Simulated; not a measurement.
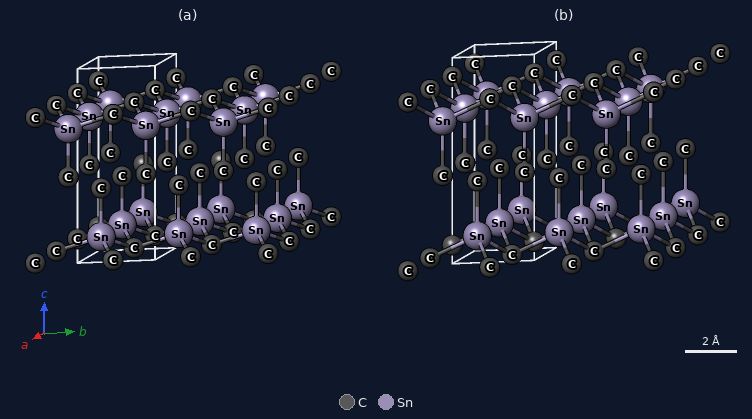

The structure of a crystal of SnC2 (a generated structure, set up in P-3m1) before (left) and after (right) a relaxation, at one scale.

Style: ball-and-stick. Shown: the cell of the calculation, repeated 3 × 3 × 1 with one cell outlined, slightly off an axis.

Theory: DFT, PBE, plane waves, PAW. Set-up: plane-wave cutoff 420 eV; k-point mesh 12 × 12 × 4; occupations fermi dirac; smearing width 0.02 eV; no spin polarisation; cell and atoms relaxed; force threshold 0.005 eV/Å.

### Describe what moved and what it gained.

The largest moves relative to the cell, 0.28 Å, are those of C atoms. Sn stays in place. The drawn cell changes as follows: a = b 3.168 → 3.343 Å (+5.5 %), c 7.760 → 8.234 Å (+6.1 %); the volume changes by +18.2 %. Among the contacts that change: C–C 1.940 → 1.496 Å, C–Sn 1.940 → 2.182 Å, C–Sn 1.940 → 2.159 Å. New near contacts form, among them: C–C (1.94 → 1.50 Å). Bond angles that change, for instance: Sn–C–Sn 109.5° → 101.5°, C–Sn–C 109.5° → 101.5°, C–Sn–C 109.5° → 116.6°. The space group stays P-3m1 (No. 164). The energy falls by 632 meV per atom in 10 accepted moves (13 points after the start). The largest force component goes from 6.2 to 0.00032 eV/Å. Pressure: 49.36 GPa at the start and 0.01 GPa at the end. The line search rejected the trial step at point 3 of the run, counted from 0. The SCF was repeated twice at an unchanged geometry on a basis and grid sized afresh for the cell, which shifted the energy by 7.7 meV per atom at most. Cost: 26 s on 4 threads of Arm Neoverse V1 (shared host), peak memory 0.47 GiB.
